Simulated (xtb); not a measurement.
# One shape, several levels: C3H5BO (SMILES OCB1C=C1)

Wanted: a comparison of 3 runs (GFN2-xTB, GFN0-xTB, GFN1-xTB) of C3H5BO. 

The calculation is run with xtb 6.7.1.

8 further runs of the same task are left out: 2 that didn't finish, 6 set aside as unsound or not needed.

### 1 The structure to begin with

C3H5BO has 10 atoms, charge 0, and is taken as a singlet. SMILES: `OCB1C=C1`. The shape was relaxed beforehand at GFN2-xTB. This is one conformer, not always the lowest.

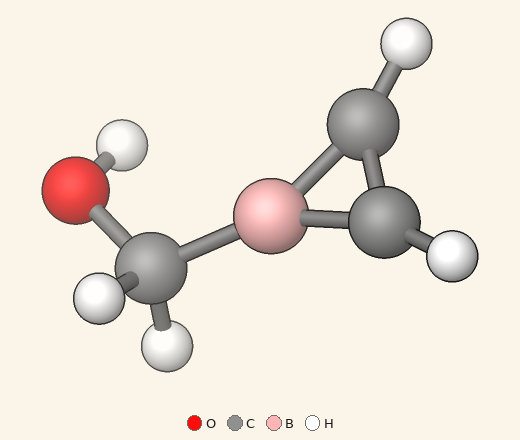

The structure, seen from a chosen angle (oxygen red, carbon grey, boron pink, hydrogen white).

### 2 The energy at GFN2-xTB (run 1)

in.coord

```
$coord angs
    -1.3589500    -1.7305900     0.2308500  O
    -0.1558300    -1.2609000    -0.3776800  C
     0.2872400     0.1964300     0.0033800  B
     0.0537000     1.5322700     0.6107100  C
     1.2332300     1.3408400    -0.0261400  C
    -2.0039100    -1.0170400     0.2247800  H
     0.6047600    -1.9953600    -0.0968200  H
    -0.2590500    -1.3351600    -1.4738200  H
    -0.4388400     2.3181400     1.1464700  H
     2.1206500     1.9003800    -0.2387100  H
$end
```

Started as:

```console
$ xtb --scc --json --cma --chrg 0 -- in.coord | tee in.out
```

The program printed:

```text
* xtb version 6.7.1
[...]
          :  # basis functions                  25          :
[...]
          :  # electrons                        26          :
[...]
          :  Hamiltonian                  GFN2-xTB          :
[...]
          :  net charge                          0          :
          :  unpaired electrons                  0          :
[...]
   *** convergence criteria satisfied after 12 iterations ***
[...]
         ::                     SUMMARY                     ::
         :::::::::::::::::::::::::::::::::::::::::::::::::::::
         :: total energy             -14.157321056962 Eh    ::
         :: gradient norm              0.000459558981 Eh/a0 ::
         :: HOMO-LUMO gap              4.474025740479 eV    ::
         ::.................................................::
         :: SCC energy               -14.351159252481 Eh    ::
         :: -> isotropic ES            0.047233692834 Eh    ::
         :: -> anisotropic ES          0.001382385920 Eh    ::
         :: -> anisotropic XC          0.005534031295 Eh    ::
         :: -> dispersion             -0.004188197726 Eh    ::
         :: repulsion energy           0.193838195518 Eh    ::
         :: add. restraining           0.000000000000 Eh    ::
         :: total charge              -0.000000000000 e     ::
         :::::::::::::::::::::::::::::::::::::::::::::::::::::
[...]
        13        2.0000           -0.3872907             -10.5387 (HOMO)
        14                         -0.2228733              -6.0647 (LUMO)
[...]
          | TOTAL ENERGY              -14.157321056962 Eh   |
          | GRADIENT NORM               0.000459558981 Eh/α |
          | HOMO-LUMO GAP               4.474025740479 eV   |
           -------------------------------------------------
[...]
```

Standard error:

```text
normal termination of xtb
```

Wall time 0.021 s (1 thread of Arm Neoverse V1, shared host).

### 3 Energy and gradient at GFN0-xTB (run 2)

struc.tmol

```
$coord
     -2.568043317060     -3.270341134016      0.436243275870  o
     -0.294476022000     -2.382755670541     -0.713711762749  c
      0.542804932038      0.371198902660      0.006387274301  b
      0.101478292892      2.895570648980      1.154074641570  c
      2.330466948672      2.533820376943     -0.049397440898  c
     -3.786841078399     -1.921927057789      0.424772638293  h
      1.142830771129     -3.770683920033     -0.182963283386  h
     -0.489533552584     -2.523086732555     -2.785116156996  h
     -0.829287412531      4.380649718540      2.166514310100  h
      4.007447706188      3.591197732716     -0.451096523209  h
$end
```

Started as:

```console
$ xtb struc.tmol --gfn 0 --grad | tee struc.out
```

The program printed:

```text
* xtb version 6.7.1
[...]
          :  # basis functions                  30          :
[...]
          :  # electrons                        26          :
[...]
 Zeroth order Hamiltonian       ...        0 min,  0.000 sec ( 15.106%)
[...]
         ::                     SUMMARY                     ::
         :::::::::::::::::::::::::::::::::::::::::::::::::::::
         :: total energy             -13.611421495459 Eh    ::
         :: gradient norm              0.023718489965 Eh/a0 ::
         :: HOMO-LUMO gap              3.898325286952 eV    ::
         ::.................................................::
         :: H0 energy                -13.731764610483 Eh    ::
         :: repulsion energy           0.208027504166 Eh    ::
         :: electrostat energy        -0.036112674666 Eh    ::
         :: -> Gsolv                   0.000000000000 Eh    ::
         ::    -> Gsasa                0.000000000000 Eh    ::
         ::    -> Gshift               0.000000000000 Eh    ::
         :: dispersion energy         -0.002116202786 Eh    ::
         :: short-range corr.         -0.049455511690 Eh    ::
         :: add. restraining           0.000000000000 Eh    ::
         :: total charge              -0.000000000000 e     ::
         :::::::::::::::::::::::::::::::::::::::::::::::::::::
[...]
        13        2.0000           -0.4102972             -11.1648 (HOMO)
        14                         -0.2670364              -7.2664 (LUMO)
[...]
          | TOTAL ENERGY              -13.611421495459 Eh   |
          | GRADIENT NORM               0.023718489965 Eh/α |
          | HOMO-LUMO GAP               3.898325286952 eV   |
           -------------------------------------------------
[...]
```

Standard error:

```text
normal termination of xtb
```

It took 0.021 s on 1 thread of Arm Neoverse V1, shared host.

### 4 Energy and forces at GFN1-xTB (run 3)

mol.coord

```
$coord
     -2.568043317060     -3.270341134016      0.436243275870  o
     -0.294476022000     -2.382755670541     -0.713711762749  c
      0.542804932038      0.371198902660      0.006387274301  b
      0.101478292892      2.895570648980      1.154074641570  c
      2.330466948672      2.533820376943     -0.049397440898  c
     -3.786841078399     -1.921927057789      0.424772638293  h
      1.142830771129     -3.770683920033     -0.182963283386  h
     -0.489533552584     -2.523086732555     -2.785116156996  h
     -0.829287412531      4.380649718540      2.166514310100  h
      4.007447706188      3.591197732716     -0.451096523209  h
$end
```

Started as:

```console
$ xtb mol.coord --json --grad --gfn 1 | tee run.log
```

The program printed:

```text
* xtb version 6.7.1
[...]
          :  # basis functions                  30          :
[...]
          :  # electrons                        26          :
[...]
          :  Hamiltonian                  GFN1-xTB          :
[...]
          :  net charge                          0          :
          :  unpaired electrons                  0          :
[...]
   *** convergence criteria satisfied after 9 iterations ***
[...]
         ::                     SUMMARY                     ::
         :::::::::::::::::::::::::::::::::::::::::::::::::::::
         :: total energy             -15.064881120060 Eh    ::
         :: gradient norm              0.016238208607 Eh/a0 ::
         :: HOMO-LUMO gap              4.631659762464 eV    ::
         ::.................................................::
         :: SCC energy               -15.266607187766 Eh    ::
         :: -> electrostatic           0.045287946787 Eh    ::
         :: repulsion energy           0.204416780644 Eh    ::
         :: dispersion energy         -0.002690712938 Eh    ::
         :: halogen bond corr.         0.000000000000 Eh    ::
         :: add. restraining           0.000000000000 Eh    ::
         :: total charge              -0.000000000000 e     ::
         :::::::::::::::::::::::::::::::::::::::::::::::::::::
[...]
        13        2.0000           -0.4294098             -11.6848 (HOMO)
        14                         -0.2591995              -7.0532 (LUMO)
[...]
          | TOTAL ENERGY              -15.064881120060 Eh   |
          | GRADIENT NORM               0.016238208607 Eh/α |
          | HOMO-LUMO GAP               4.631659762464 eV   |
           -------------------------------------------------
[...]
```

Standard error:

```text
normal termination of xtb
```

It took 0.022 s on 1 thread of Arm Neoverse V1, shared host.

### 5 All runs side by side

```csv
run,level,task,energy (Eh),dipole moment (D),HOMO energy (eV),LUMO energy (eV),wall time
1,GFN2-xTB,energy,-14.157321,2.47,-10.54,-6.06,0.021 s
2,GFN0-xTB,gradient,-13.611421,1.07,-11.16,-7.27,0.021 s
3,GFN1-xTB,gradient,-15.064881,2.90,-11.68,-7.05,0.022 s
```

### 6 What came out

```
                       quantity         value
            run 3: total energy  -15.06488 Eh
           run 3: dipole moment        2.90 D
             run 3: HOMO energy     -11.68 eV
             run 3: LUMO energy      -7.05 eV
           run 3: HOMO–LUMO gap       4.63 eV
       run 3: dispersion energy  -7.06 kJ/mol
run 3: largest force on an atom    0.383 eV/Å
```

In words: The dipole moment (its size) runs from 1.07 D (GFN0-xTB) to 2.90 D (GFN1-xTB). The HOMO–LUMO gap runs from 3.90 eV (GFN0-xTB) to 4.63 eV (GFN1-xTB). Force-field and semi-empirical energies have zeros of their own, so their totals don't compare. All runs together took 0.064 s, the longest 0.022 s.
